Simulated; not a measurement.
## Band gap of GaN (honeycomb bilayer) from density functionals to GW

Aim: the gap of GaN (honeycomb bilayer) at several levels of theory on one structure, with the time that each takes.

Program: an electronic-structure code. Level of theory: density functionals, hybrids and G0W0, plane waves, PAW. Results are calculated unless marked as measured.

### 1. The structure

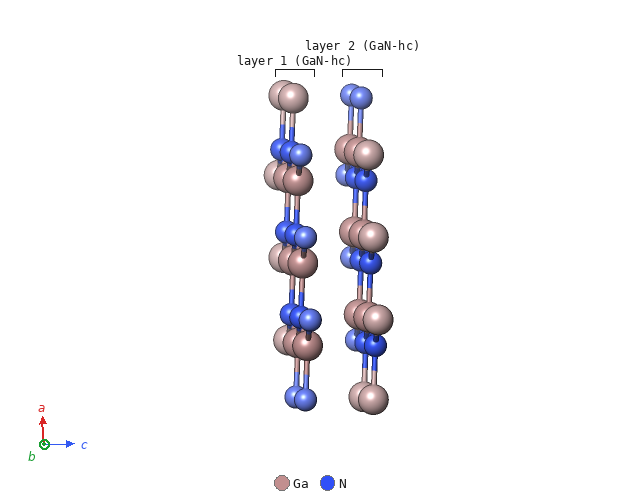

The cell as given, from the side, with the c axis across the page (gallium pink, nitrogen blue). 3×2×1 cells are drawn. Some periodic images of atoms are drawn too.

The cell holds 4 atoms: 2 Ga and 2 N. Its edges and angles: a = 3.267 Å, b = 3.267 Å, c = 28.100 Å, α = 90.0°, β = 90.0°, γ = 120.0°. Regions: layer 1 (GaN-hc), 2 atoms (1 Ga and 1 N); layer 2 (GaN-hc), 2 atoms (1 Ga and 1 N). Vacuum lies along c.

The structure was relaxed with PBE-D3(BJ). The runs that relaxed it are not among those shown. The Coulomb interaction is cut off across the vacuum.

### 2. PBE on the 6×6×1 mesh

The cheap functional maps the bands first; the places of the edges decide which points the dearer methods must see.

This step: DFT, PBE, plane waves, PAW; PAW set soft_1.

File input.yaml:

```yaml
crystal:
  lattice:
    - [3.2666679666, 0.0, 0.0]
    - [-1.6333339833, 2.8290174448, 0.0]
    - [0.0, 0.0, 28.1]
  atoms:
    - { symbol: Ga, position: [0.3333333333, 0.6666666667, 0.4589579169] }
    - { symbol: "N", position: [0.6666666667, 0.3333333333, 0.4564219099] }
    - { symbol: Ga, position: [0.6666666667, 0.3333333333, 0.5410420831] }
    - { symbol: "N", position: [0.3333333333, 0.6666666667, 0.5435780901] }
  periodic: [true, true, false]
kpoints:
  mp_grid: { grid: [6, 6, 1] }
  band_path:
    path:
      - [0, 0, 0]
      - [0.5, 0, 0]
      - [0.3333333333333, 0.3333333333333, 0]
      - [0, 0, 0]
    npoints: 10
hamiltonian:
  xc: pbe
  pseudopotentials: { kind: paw, paw: { folder: soft_1 } }
scf:
  occupations: { method: fermi_dirac, width: 0.02 }
  n_extra_bands: 5
output:
  eigenvalues: true
  write_density: true
  write_potential: true
  elf: true
  volumetric_format: npy
```

On the command line:

```bash
$ dft run input.yaml --threads 4 --pin off --max-ram 17510MiB --backend cpu --events-out ev --progress --plain --runs-dir out
```

Numbers of over 12 decimals in the logs are rounded to 6 here.

Log:

```text
scf.n_extra_bands = 5 over 18 filled bands (N_el = 36.0): the run solves 23 bands
Engine: dft, aarch64-unknown-linux-gnu
Pseudopotentials: kind: paw
Pseudopotential: Ga, paw, valence charge 13, recommended cutoff 420 eV (normal), soft_1/Ga.paw
Pseudopotential: N, paw, valence charge 5, recommended cutoff 420 eV (normal), soft_1/N.paw
Functional definition: PBE
  parameter kappa = 0.804
  parameter beta = 0.066725
  exchange = pbe_x(kappa = kappa, mu = beta*pi^2/3)
  correlation = pbe_c(beta = beta)
Crystal: 4 atoms, lattice volume = 259.685 Å³
Basis set: ecut = 420 eV, 5169 PW (Γ)
Bands: 23, of which v1, the nominal top of the filled ones, is band 18 counted from 1 (17 counted from 0)
Symmetry: 12 space group operations
Space group: P-3m1 (ITA 164), of the structure as read, at distance tolerance 6.4e-5 Å
k-points: 7 of 36
Non-local potential: Ga, projectors of the file, l = 0: 2, l = 1: 2, l = 2: 3, l = 3: 1
Non-local potential: N, projectors of the file, l = 0: 2, l = 1: 2, l = 2: 1
PAW form: soft (Blöchl's): semilocal exchange-correlation on the pseudo side does not see the compensation charge
PAW one-centre angular grid: Ga, 590 points (default); XC on 64 Gauss nodes
PAW one-centre angular grid: N, 110 points (default); XC on 64 Gauss nodes
Initial density: superposition of atomic densities (neutral atoms: chi_scale 0, normalization atom)
Initial wavefunctions: pseudopotential atomic-orbital guess
Functional: x = pbe(κ = 0.804, μ = 0.219515), c = pbe(β = 0.066725)
SCF iter   1: F=—  HF=-8339.372222 eV  |F-HF|=—  |Δ(HF+E_count)|=         —  Δρ=7.25e-2  dr2=1.67e1  ethr=3.10e-3  ⟨swp⟩=10.1  Hψ=1036  notcnv=0
preconditioner: auto → none  [insulator: Δε(μ)=3.920 eV  Ē_g=15.917 eV  σ=0.020 eV  W_gap=1.00  n_scr=16 (ndim 8)  ℏωp=13.8 eV  f_vac=0.756  D(μ)=0.00/eV (n_scr^D=0)  ε∞_Penn≈1.8]
SCF iter   2: F=—  HF=-8336.012646 eV  |F-HF|=—  |Δ(HF+E_count)|=    3.36e0  Δρ=4.93e-2  dr2=5.14e0  ethr=3.10e-3  ⟨swp⟩=4.3  Hψ=473  notcnv=0  defer=7
SCF iter   3: F=—  HF=-8334.674036 eV  |F-HF|=—  |Δ(HF+E_count)|=    1.34e0  Δρ=1.19e-2  dr2=1.96e-1  ethr=3.10e-3  ⟨swp⟩=3.4  Hψ=426  notcnv=0  defer=7
SCF iter   4: F=—  HF=-8334.710955 eV  |F-HF|=—  |Δ(HF+E_count)|=   3.69e-2  Δρ=4.20e-3  dr2=1.51e-1  ethr=5.44e-4  ⟨swp⟩=5.3  Hψ=472  notcnv=0  defer=7
SCF iter   5: F=—  HF=-8334.661860 eV  |F-HF|=—  |Δ(HF+E_count)|=   4.91e-2  Δρ=1.25e-3  dr2=7.23e-3  ethr=4.19e-4  ⟨swp⟩=4.6  Hψ=404  notcnv=0  defer=7
SCF iter   6: F=—  HF=-8334.659772 eV  |F-HF|=—  |Δ(HF+E_count)|=   2.09e-3  Δρ=3.93e-4  dr2=4.12e-4  ethr=2.01e-5  ⟨swp⟩=3.7  Hψ=406  notcnv=0  defer=7
SCF iter   7: F=—  HF=-8334.659851 eV  |F-HF|=—  |Δ(HF+E_count)|=   7.82e-5  Δρ=3.42e-4  dr2=5.97e-4  ethr=1.14e-6  ⟨swp⟩=3.6  Hψ=410  notcnv=0  defer=7
SCF iter   8: F=—  HF=-8334.659624 eV  |F-HF|=—  |Δ(HF+E_count)|=   2.26e-4  Δρ=4.75e-5  dr2=5.72e-6  ethr=1.14e-6  ⟨swp⟩=2.9  Hψ=317  notcnv=0  defer=7
SCF iter   9: F=—  HF=-8334.659627 eV  |F-HF|=—  |Δ(HF+E_count)|=   2.27e-6  Δρ=8.25e-6  dr2=2.60e-7  ethr=1.59e-8  ⟨swp⟩=3.0  Hψ=348  notcnv=0  defer=7
SCF iter  10: F=-8334.659626 eV  HF=-8334.659626 eV  |F-HF|=1.89e-9  |Δ(HF+E_count)|=   1.20e-7  Δρ=7.21e-7  dr2=1.37e-9  ethr=2.78e-10  ⟨swp⟩=15.6  Hψ=862  notcnv=0
SCF 1 converged in 10 iterations: F = -8334.659626 eV  dr2 = 1.37e-9
[...]
NSCF: frozen V_eff on 31 k-points
WARN: The output density's exchange-correlation potential varies sharply where the density is thin. Do not read a vacuum level from v_tot or v_xc, or from such a field of the output density. On a cell that repeats whose density bears no net charge and no dipole along the vacuum's axis use v_es (v_loc + v_h of the components); under efield.dipole_correction with no amplitude use v_es + v_field, which holds any externa [...]
SCF converged after 10 iterations
Free energy (F): -8334.659626 eV
Harris-Foulkes:  -8334.659626 eV  (|F-HF|=1.89e-9)
Internal energy: -8334.659626 eV  (E = F + TS)
E sigma→0 (E₀):  -8334.659626 eV
Fermi energy:    -4.322488 eV
--- Per-component energies (eV) ---
  E_band       = -547.222776
  E_kinetic    = 478.836375
  E_local      = -73914.252273  (includes V_loc(G=0)·N_el)
  E_nonlocal   = -110.378029
  E_hartree    = 37063.746312
  E_xc         = -243.336325
  E_vxc        = -259.950907  (∫ρ·V_xc dr)
  E_paw        = -4247.383719  (= ΣΔE_a)
  E_vpaw       = -868.970929  (= ΣTr[D̂ρ^β])
  E_aug_tail   = 0.001391  (compensation charges beyond the density's cutoff)
  E_ewald      = 32638.106641
  E_smearing   = -0.000000  (= −TS)
  E_closure    = 0.000000  (closes the sum)
  Σ components = -8334.659626   (vs F -8334.659626, Δ=0.00e0)
--- Band table (eV; the first three rows and the last of 7) ---
  k-point 0: bands = [... 14 lower, -6.2516, -6.2516, -5.6725, -5.6725, -3.2904, -1.6960 (-1.6960°), -0.5524 (-0.5553°), -0.2365, ... 1 higher]
  k-point 1: bands = [... 14 lower, -7.3362, -6.7954, -6.0793, -5.7244, -1.9285, -1.0085 (-1.0085°), 0.0929 (0.0891°), 0.3227, ... 1 higher]
  k-point 2: bands = [... 14 lower, -7.8029, -7.6976, -6.8246, -5.4283, -0.9581, -0.4908, 0.4890 (0.4890°), 1.4898, ... 1 higher]
  k-point 6: bands = [... 14 lower, -10.3622, -9.0110, -6.0216, -6.0216, 0.6992, 0.6992, 2.4330, 2.5477, ... 1 higher]
  ° read free of the cell's end (the report's vacuum.weakly_bound_levels)
```

Wall time 3.4 s (4 threads of Arm Neoverse N1, shared host); peak memory 0.52 GiB.

Numbers from this step:

* filled bands: 18
* gap: 2.041 eV
* valence top at: k = (0.200, 0.200, 0.000)
* conduction bottom at: Γ
* least direct gap: 2.382 eV
* cell height: 28.1 Å
* thickness between outer atoms: 2.449 Å
* ionisation potential (top face): 5.331 eV
* electron affinity (top face): 3.290 eV

The gap is indirect, with the least direct gap 0.34 eV higher.

### 3. PBE+SOC on the 6×6×1 mesh

Spin-orbit coupling can split or shift the edges; a non-collinear run measures by how much.

This step: DFT, PBE with spin-orbit coupling, plane waves, PAW; PAW set soft_1.

File input.yaml:

```yaml
crystal:
  lattice:
    - [3.2666679666, 0.0, 0.0]
    - [-1.6333339833, 2.8290174448, 0.0]
    - [0.0, 0.0, 28.1]
  atoms:
    - { symbol: Ga, position: [0.3333333333, 0.6666666667, 0.4589579169] }
    - { symbol: "N", position: [0.6666666667, 0.3333333333, 0.4564219099] }
    - { symbol: Ga, position: [0.6666666667, 0.3333333333, 0.5410420831] }
    - { symbol: "N", position: [0.3333333333, 0.6666666667, 0.5435780901] }
  periodic: [true, true, false]
kpoints:
  mp_grid: { grid: [6, 6, 1] }
  band_path:
    path:
      - [0.0, 0.0, 0.0]
      - [0.5, 0.0, 0.0]
      - [0.3333333333, 0.3333333333, 0.0]
      - [0.2, 0.2, 0.0]
    npoints: 1
hamiltonian:
  xc: pbe
  pseudopotentials: { kind: paw_fr, paw: { folder: soft_1 } }
scf:
  occupations: { method: fixed }
  n_extra_bands: 10
magnetization:
  noncollinear: true
  spin_orbit: true
output:
  eigenvalues: true
```

Log:

```text
[...]
non-collinear run that drives no moment, with spin-orbit: no starting moment large enough to seed its density (crystal.atoms[].spin), no starting occupations that ask for one, no magnetisation constraint and no magnetic field, so the semilocal B_xc is pinned to zero
Crystal: 4 atoms, lattice volume = 259.685 Å³
Basis set: ecut = 420 eV, 5169 PW (Γ)
Bands: 46, of which v1, the nominal top of the filled ones, is band 36 counted from 1 (35 counted from 0)
Symmetry: 12 space group operations + 12 with time reversal
[...]
k-points: 7 of 36
Projection manifold: j_resolved (fully-relativistic pseudo-atomic orbitals)
[...]
SCF iter   1: F=—  HF=-8339.530291 eV  |F-HF|=—  |Δ(HF+E_count)|=         —  Δρ=7.25e-2  dr2=1.67e1  dr2_m=0.00e0 (ungated)  ethr=3.10e-3  |M|=0.00e0 ∫|m|=0.00e0 μB  |m|>n=0.0e0 m-floor=0.0e0 τ_xc=0.0e0  β_m=0.30  ⟨swp⟩=6.3  Hψ=874  notcnv=0  defer=38
[...]
site 0: m = (+0.0000, +0.0000, +0.0000) μB, |m| = 0.0000 μB  (R = 0.78 Å)
  site 1: m = (+0.0000, +0.0000, +0.0000) μB, |m| = 0.0000 μB  (R = 0.78 Å)
  site 2: m = (+0.0000, +0.0000, +0.0000) μB, |m| = 0.0000 μB  (R = 0.78 Å)
  site 3: m = (+0.0000, +0.0000, +0.0000) μB, |m| = 0.0000 μB  (R = 0.78 Å)
Free energy (F): -8334.820067 eV
[...]
Internal energy: -8334.820067 eV  (E = F + TS)
E sigma→0 (E₀):  -8334.820067 eV
Fermi energy:    -5.395161 eV
[...]
--- Band table (eV; the first three rows and the last of 7) ---
  k-point 0: bands = [... 32 lower, -5.6773, -5.6773, -5.6692, -5.6692, -3.2906, -3.2906, -1.6963 (-1.6963°), -1.6963 (-1.6963°), ... 6 higher]
  k-point 1: bands = [... 32 lower, -6.0804, -6.0804, -5.7248, -5.7248, -1.9290, -1.9290, -1.0090 (-1.0090°), -1.0090 (-1.0090°), ... 6 higher]
  k-point 2: bands = [... 32 lower, -6.8259, -6.8259, -5.4287, -5.4287, -0.9592, -0.9592, -0.4915, -0.4915, ... 6 higher]
  k-point 6: bands = [... 32 lower, -6.0253, -6.0253, -6.0188, -6.0188, 0.6957, 0.6957, 0.6988, 0.6988, ... 6 higher]
  ° read free of the cell's end (the report's vacuum.weakly_bound_levels)
[key lines of the parts left out:]
SCF converged after 8 iterations
Magnetization: |M| = 0.0000 μB,  M = (+0.0000, +0.0000, +0.0000) μB
```

Wall time 13 s (4 threads); peak memory 1.1 GiB.

Numbers from this step:

- gap: 2.041 eV
- valence top at: k = (0.200, 0.200, 0.000)
- conduction bottom at: Γ
- least direct gap: 2.379 eV
- cell height: 28.1 Å
- thickness between outer atoms: 2.449 Å
- ionisation potential (top face): 5.331 eV
- electron affinity (top face): 3.290 eV

The gap is that of PBE.

### 4. HSE06 on the 6×6×1 mesh

HSE06 mixes in a quarter of exact exchange at short range. Exchange couples all pairs of k points, which makes a full band path dear, so levels are read on the mesh and at chosen points.

This step: DFT, HSE06, plane waves, PAW; PAW set soft_1.

Edit input.yaml of step 3 so:

```diff
@@ -21,10 +21,7 @@
 hamiltonian:
-  xc: pbe
-  pseudopotentials: { kind: paw_fr, paw: { folder: soft_1 } }
+  xc: hse06
+  pseudopotentials: { kind: paw, paw: { folder: soft_1 } }
 scf:
   occupations: { method: fixed }
-  n_extra_bands: 10
-magnetization:
-  noncollinear: true
-  spin_orbit: true
+  n_extra_bands: 5
 output:
```

Log:

```text
[...]
davidson cushion auto → on  (no smearing: the cushion is to keep the highest requested band from converging to the state above it; pin scf.eigensolver.cushion to override)
Crystal: 4 atoms, lattice volume = 259.685 Å³
Basis set: ecut = 420 eV, 5169 PW (Γ)
Bands: 23, of which v1, the nominal top of the filled ones, is band 18 counted from 1 (17 counted from 0)
[... 1 set-up line as in the run before ...]
[...]
k-points: 7 of 36
[...]
k-point 0: bands = [... 14 lower, -6.9861, -6.9861, -6.3439, -6.3439, -2.7370, -1.0444, -0.2627, -0.0851, ... 1 higher]
  k-point 1: bands = [... 14 lower, -8.0654, -7.5620, -6.7738, -6.4181, -1.3966, -0.5122, 0.4918, 0.5790, ... 1 higher]
  k-point 2: bands = [... 14 lower, -8.6770, -8.5197, -7.5652, -6.1373, -0.3877, 0.1627, 1.0076, 1.9521, ... 1 higher]
  k-point 6: bands = [... 14 lower, -11.3640, -9.9151, -6.7776, -6.7776, 1.3837, 1.3837, 2.9944, 3.6256, ... 1 higher]
  the weakly bound empty levels are not read free of the cell's end (exact_exchange)
[key lines of the parts left out:]
Free energy (F): -8335.519717 eV
Fermi energy:    -6.092326 eV
```

Elapsed: 73 s, on 4 threads; peak memory 3 GiB; 4.5 min of CPU time.

Numbers from this step:

| Item | Value |
| --- | --- |
| gap | 3.300 eV |
| valence top at | k = (0.200, 0.200, 0.000) |
| conduction bottom at | Γ |
| least direct gap | 3.607 eV |
| ionisation potential (top face) | 6.037 eV |
| electron affinity (top face) | 2.737 eV |

The gap stands +1.26 eV against PBE.

### 5. G0W0@PBE, 6×6×1 mesh, 383 empty bands, screening to 75 eV, PAW set soft_1 files

Now the one-shot GW correction: screening in the RPA, then the self-energy of the levels asked for. This step takes PAW set soft_1 files.

This step: G0W0 on PBE, plane waves, PAW; PAW set soft_1.

Edit input.yaml of step 4 so:

```diff
@@ -13,11 +13,4 @@
   mp_grid: { grid: [6, 6, 1] }
-  band_path:
-    path:
-      - [0.0, 0.0, 0.0]
-      - [0.5, 0.0, 0.0]
-      - [0.3333333333, 0.3333333333, 0.0]
-      - [0.2, 0.2, 0.0]
-    npoints: 1
 hamiltonian:
-  xc: hse06
+  xc: pbe
   pseudopotentials: { kind: paw, paw: { folder: soft_1 } }
@@ -25,4 +18,8 @@
   occupations: { method: fixed }
-  n_extra_bands: 5
-output:
-  eigenvalues: true
+  convergence: { dr2_threshold: 1.0e-10 }
+gw:
+  n_empty_bands: 383
+  ecut_chi: 75.0
+  qp_bands: [v2, c2]
+  qp_kpoints: band_edges
+  screening: { model: contour_deformation }
```

Log:

```text
[...]
Crystal: 4 atoms, lattice volume = 259.685 Å³
Basis set: ecut = 420 eV, 5169 PW (Γ)
Bands: 22, of which v1, the nominal top of the filled ones, is band 18 counted from 1 (17 counted from 0)
[... 1 set-up line as in the run before ...]
[...]
k-points: 7 of 36
[...]
1    20     -1.0085    -8.2771    -2.9766   -12.3024  0.7945     0.0697     0.0402  root
[...]
6    17     -6.0216   -21.1646     3.2305   -17.1519  0.7421    -6.8205    -6.8038  root
     6    18     -6.0216   -21.1646     3.2305   -17.1519  0.7421    -6.8205    -6.8038  root
     6    19      0.6992    -6.7949    -3.8399   -11.5711  0.7809     1.6606     1.6355  root
     6    20      0.6992    -6.7949    -3.8399   -11.5711  0.7809     1.6606     1.6355  root
[key lines of the parts left out:]
SCF converged after 13 iterations
Free energy (F): -8334.659626 eV
Fermi energy:    -5.394666 eV
```

It took 2.3 min on 4 threads; peak memory 1.9 GiB.

Numbers from this step:

```
bands summed                                 : 401
plane waves in the screening matrix          : 363
G0W0 gap on the mesh                         : 3.755 eV
k of the valence top                         : 0.1667, 0.1667, 0
k of the conduction bottom                   : 0, 0, 0
starting gap on the mesh                     : 2.104 eV
least direct G0W0 gap on the computed points : 4.038 eV
```

The gap on the mesh goes from 2.10 eV to 3.75 eV, a correction of +1.65 eV. Between the two edge states, bare exchange in place of the xc potential would open the gap by 7.74 eV, and correlation takes back 6.09 eV. The start differs from the 2.04 eV found before because this mesh misses an edge.

### 6. The ladder

Times are wall times on 4 threads of Arm Neoverse N1, shared host, good to a factor of about two. G0W0 rows are gaps on the mesh, lowered by the amount that the mesh misses the start's edges, a rough step that assumes the same correction there, and left as they are where G0W0 moved an edge. Each GW time includes its own self-consistent start, and the row with a band path holds that path's cost.

```
   level   mesh  empty bands, cutoff  gap (eV)  least direct gap (eV)     time
     PBE  6×6×1                    -      2.04                   2.38    3.4 s
 PBE+SOC  6×6×1                    -      2.04                   2.38     13 s
   HSE06  6×6×1                    -      3.30                   3.61     73 s
G0W0@PBE  6×6×1           383, 75 eV      3.69                      -  2.3 min
```

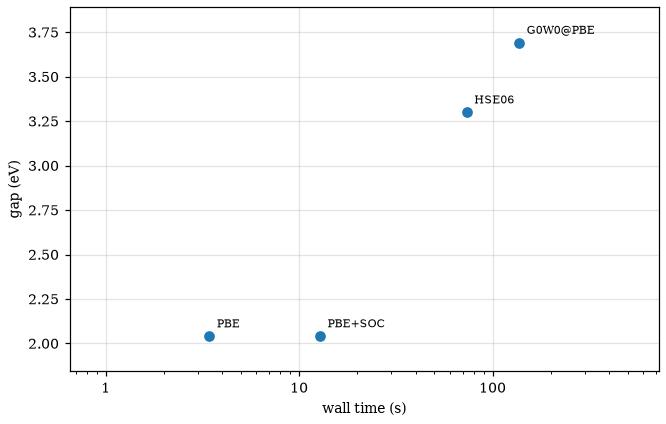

Gap against wall time for each level.

### 7. What came out

| Item | Value |
| --- | --- |
| PBE | 2.04 eV |
| PBE+SOC | 2.04 eV |
| HSE06 | 3.30 eV |
| G0W0@PBE | 3.69 eV (401 bands) |
| how G0W0 is read | gap on the mesh, lowered by the amount that the mesh misses the start's edges, a rough step that assumes the same correction there |
| known limits | not at the basis limit; coarse mesh for a sheet; no spin-orbit coupling |

In words: No functional comes within 0.25 eV of G0W0@PBE. Of the functionals, HSE06 lies nearest G0W0@PBE (−0.39 eV). Spin-orbit coupling changes the PBE gap by +0.0003 eV; only rows marked SOC hold it. Bands and cutoff are finite, so the gap is not at the basis limit. The miss can reach some tenths of an eV and take either sign; the mesh is an error of its own. The mesh in the plane is coarse for a sheet; gap and any exciton binding can still move on denser ones.

[Paths, hosts, dates, memory and timing lines, banners, echoed tables and standing remarks are left out of the program output.]

[Logs are printed without paths, hosts, clocks, repeated set-up lines and the standing remarks that a program may print on its own settings, such as how far it seeks lower states.]

[Runs of the session that timed out or met a known fault of the program may be left out.]

[Cells called generated may have been cut or substituted from an entry of the Crystallography Open Database or the Materials Project.]

[Hosts, paths, dates, database ids (printed as entryN), source tags and the programs' standing remarks are cut or masked in the printed files.]
